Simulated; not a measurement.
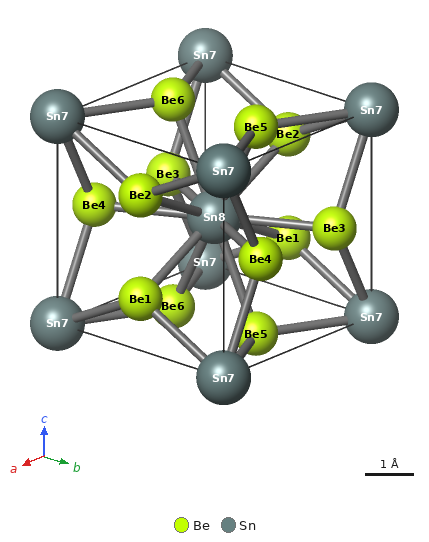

The input geometry (ball-and-stick view of the cell of the calculation, seen at an oblique angle; atoms are numbered from 1 in the order of the input).

## Single-point calculation of Be$_{3}$Sn

Be$_{3}$Sn (Pm-3n, 8 atoms in the cell), computed with DFT, PBE, plane waves, PAW, no spin polarisation.

The structure was made by swapping elements on the sites of another compound; it need not be a known phase. Figures and captions count atoms from 1; the log counts them from 0 in places.

The input
```yaml
crystal:
  lattice:
    - [4.7082925024, 0.0, 0.0]
    - [0.0, 4.7082925024, 0.0]
    - [0.0, 0.0, 4.7082925024]
  atoms:
    - { symbol: Be, position: [0.0, 0.5, 0.25] }
    - { symbol: Be, position: [0.0, 0.5, 0.75] }
    - { symbol: Be, position: [0.25, 0.0, 0.5] }
    - { symbol: Be, position: [0.75, 0.0, 0.5] }
    - { symbol: Be, position: [0.5, 0.75, 0.0] }
    - { symbol: Be, position: [0.5, 0.25, 0.0] }
    - { symbol: Sn, position: [0.0, 0.0, 0.0] }
    - { symbol: Sn, position: [0.5, 0.5, 0.5] }
basis:
  ecutwfc: 420
kpoints:
  mp_grid: { grid: [8, 8, 8], shift: [0.5, 0.5, 0.5] }
hamiltonian:
  xc: pbe
scf:
  occupations: { method: gaussian, width: 0.1 }
output:
  forces: true
  eigenvalues: true
  stress: true
```

Run on 1 thread of Arm Neoverse V2, 24 GiB of memory available, shared host.

Launched with:
```bash
dft run input.yaml --threads 1 --pin off --max-ram 2560MiB --backend cpu --events-out ev --progress --plain --runs-dir out
```

Log
```
Engine: dft, aarch64-unknown-linux-gnu
Pseudopotentials: kind: paw
Pseudopotential: Be, paw, valence charge 2, recommended cutoff 420 eV (normal), Be.paw
Pseudopotential: Sn, paw, valence charge 14, recommended cutoff 420 eV (normal), Sn.paw
Functional definition: PBE
  parameter kappa = 0.804
  parameter beta = 0.06672455060314922
  exchange = pbe_x(kappa = kappa, mu = beta*pi^2/3)
  correlation = pbe_c(beta = beta)
Crystal: 8 atoms, lattice volume = 104.374 Å³
Basis set: ecut = 420 eV, 2007 PW (Γ), exchange–correlation on 64×64×64 points (8 copies of the dense FFT grid, shifted against one another)
Bands: 28, of which v1, the nominal top of the filled ones, is band 20 counted from 1 (19 counted from 0)
Symmetry: 48 space group operations
Space group: Pm-3n (ITA 223), of the structure as read, at distance tolerance 4.7e-5 Å
k-points: 20 of 512
Non-local potential: Be, projectors of the file, l = 0: 2, l = 1: 2, l = 2: 1
Non-local potential: Sn, projectors of the file, l = 0: 2, l = 1: 2, l = 2: 2, l = 3: 2
PAW form: soft (Blöchl's): semilocal exchange-correlation on the pseudo side does not see the compensation charge
PAW one-centre angular grid: Be, 110 points (default); XC on 64 Gauss nodes
PAW one-centre angular grid: Sn, 590 points (default); XC on 64 Gauss nodes
Initial density: superposition of atomic densities (neutral atoms: chi_scale 0, normalization atom), corrected by the library's trained network
Initial wavefunctions: pseudopotential atomic-orbital guess
Functional: x = pbe(κ = 0.804, μ = 0.2195149727645171), c = pbe(β = 0.06672455060314922)
SCF iter   1: F=—  HF=-12599.924215 eV  |F-HF|=—  |Δ(HF+E_count)|=         —  Δρ=1.23e-3  dr2=1.11e-3  ethr=1.77e-3  ⟨swp⟩=10.4  Hψ=3543  notcnv=0  defer=1
preconditioner: auto → Kerker (q_TF=auto, 2.325 Å⁻¹)  [metal: Δε(μ)=0.018 eV  Ē_g=16.100 eV  σ=0.100 eV  W_gap=0.10  n_scr=26 (ndim 8)  ℏωp=23.0 eV  f_vac=0.000  D(μ)=5.01/eV (n_scr^D=32)]
SCF iter   2: F=—  HF=-12599.923529 eV  |F-HF|=—  |Δ(HF+E_count)|=   6.86e-4  Δρ=8.06e-4  dr2=5.30e-4  ethr=2.77e-6  ⟨swp⟩=2.1  Hψ=942  notcnv=0  defer=2
SCF iter   3: F=—  HF=-12599.923603 eV  |F-HF|=—  |Δ(HF+E_count)|=   7.42e-5  Δρ=2.69e-4  dr2=5.82e-5  ethr=1.33e-6  ⟨swp⟩=2.0  Hψ=877  notcnv=0  defer=2
SCF iter   4: F=—  HF=-12599.924126 eV  |F-HF|=—  |Δ(HF+E_count)|=   5.23e-4  Δρ=1.17e-4  dr2=1.01e-5  ethr=1.46e-7  ⟨swp⟩=2.0  Hψ=716  notcnv=0  defer=2
SCF iter   5: F=—  HF=-12599.924121 eV  |F-HF|=—  |Δ(HF+E_count)|=   5.06e-6  Δρ=1.56e-5  dr2=1.56e-7  ethr=2.53e-8  ⟨swp⟩=2.0  Hψ=881  notcnv=0  defer=2
SCF iter   6: F=-12599.924121 eV  HF=-12599.924121 eV  |F-HF|=2.91e-10  |Δ(HF+E_count)|=  8.15e-10  Δρ=1.45e-6  dr2=1.45e-9  ethr=2.50e-10  ⟨swp⟩=8.6  Hψ=2364  notcnv=0
SCF 1 converged in 6 iterations: F = -12599.924121 eV  dr2 = 1.45e-9
  greatest PAW one-centre occupation: 0.990 electrons in one spin orbital (limit 2), on the Sn atom at site 7 (counted from 0), in its partial waves of l = 2
SCF converged after 6 iterations
Free energy (F): -12599.924121 eV
Harris-Foulkes:  -12599.924121 eV  (|F-HF|=2.91e-10)
Internal energy: -12599.899075 eV  (E = F + TS)
E sigma→0 (E₀):  -12599.911598 eV
Entropy (-TS):   -0.025046 eV (-3.131 meV/atom)
Fermi energy:    10.101036 eV
--- Per-component energies (eV) ---
  E_band       = -137.407080
  E_kinetic    = 487.366284
  E_local      = -2063.577445  (includes V_loc(G=0)·N_el)
  E_nonlocal   = -36.756880
  E_hartree    = 1257.345559
  E_xc         = -877.766101
  E_vxc        = -310.173960  (∫ρ·V_xc dr)
  E_paw        = -8635.789625  (= ΣΔE_a)
  E_vpaw       = -728.955314  (= ΣTr[D̂ρ^β])
  E_aug_tail   = -0.000004  (compensation charges beyond the density's cutoff)
  E_ewald      = -2730.720862
  E_smearing   = -0.025046  (= −TS)
  E_closure    = 0.000000  (closes the sum)
  Σ components = -12599.924121   (vs F -12599.924121, Δ=0.00e0)
--- Forces (eV/Å), atoms counted from 1 ---
  atom   1  Be     0.00000000    -0.00000000     0.00000000
  atom   2  Be    -0.00000000    -0.00000000     0.00000000
  atom   3  Be     0.00000000     0.00000000     0.00000000
  atom   4  Be    -0.00000000    -0.00000000     0.00000000
  atom   5  Be    -0.00000000    -0.00000000     0.00000000
  atom   6  Be     0.00000000     0.00000000     0.00000000
  atom   7  Sn     0.00000000    -0.00000000     0.00000000
  atom   8  Sn     0.00000000    -0.00000000     0.00000000
  max |Σ_I F_I| component: 3.93e-17 eV/Å
--- Stress (GPa, compression-positive) ---
       -0.101087       0.000000      -0.000000
        0.000000      -0.101087      -0.000000
        0.000000      -0.000000      -0.101087
  P = ⅓ Tr σ = -0.1011 GPa (-1.011 kbar)
--- Band table (eV; the first three rows and the last of 20) ---
  k-point 0: bands = ["-11.8494", "-11.8494", "-11.8417", "-11.8417", "-11.8390", "-11.8245", "-11.8245", "-11.8078", "-11.8051", "-11.8051", "-1.8871", "2.0679", "4.1854", "4.1854", "4.7690", "6.2632", "6.2632", "8.6283", "9.1259", "9.1259", "10.6768", "10.6768", "11.2944", "11.2944", "11.7433", "12.6048", "12.8145", "13.2513"]
  k-point 1: bands = ["-11.8475", "-11.8452", "-11.8415", "-11.8393", "-11.8343", "-11.8262", "-11.8241", "-11.8129", "-11.8082", "-11.8055", "-1.7023", "1.5592", "3.8681", "4.3774", "5.1410", "6.3102", "7.1332", "7.6335", "8.4050", "8.7141", "10.1636", "10.7148", "11.3104", "11.6680", "12.4587", "12.9020", "13.4510", "13.9461"]
  k-point 2: bands = ["-11.8440", "-11.8388", "-11.8387", "-11.8350", "-11.8292", "-11.8280", "-11.8243", "-11.8196", "-11.8137", "-11.8086", "-1.3346", "0.7413", "4.0414", "4.7517", "5.5118", "6.0052", "7.0502", "7.0960", "7.9824", "8.3571", "10.1493", "10.6923", "11.6618", "11.8139", "12.8549", "13.0878", "13.7210", "14.2604"]
  k-point 19: bands = ["-11.8344", "-11.8308", "-11.8308", "-11.8260", "-11.8260", "-11.8244", "-11.8244", "-11.8201", "-11.8201", "-11.8166", "0.8337", "0.9289", "3.2283", "3.3508", "3.3508", "4.0707", "4.0707", "4.5671", "13.5207", "13.5207", "13.5305", "13.7478", "13.7478", "14.3290", "14.3290", "14.5921", "14.8657", "15.2136"]
```

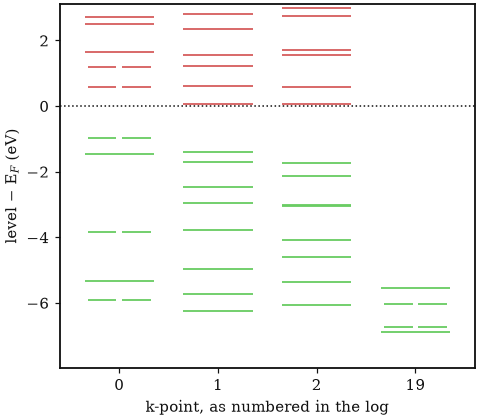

Kohn–Sham levels near the Fermi level (dotted) at the few k-points that the log prints; levels within 0.02 eV of each other stand side by side. The system is metallic on the full mesh.

Results in brief

- outcome: converged
- space group (tolerance 0.01 Å): Pm-3n (223)
- electrons treated: 40
- free energy: −12599.9241 eV
- Fermi energy: 10.101 eV
- gap on the k-point mesh: none (metallic)
- pressure: −0.10 GPa
- largest force (length of the vector): under 0.001 eV/Å
- wall time: 2.8 s
- peak memory: 0.34 GiB

Remarks

Settings chosen away from the usual ones: kpoints.mp_grid.shift set to [0.5, 0.5, 0.5].
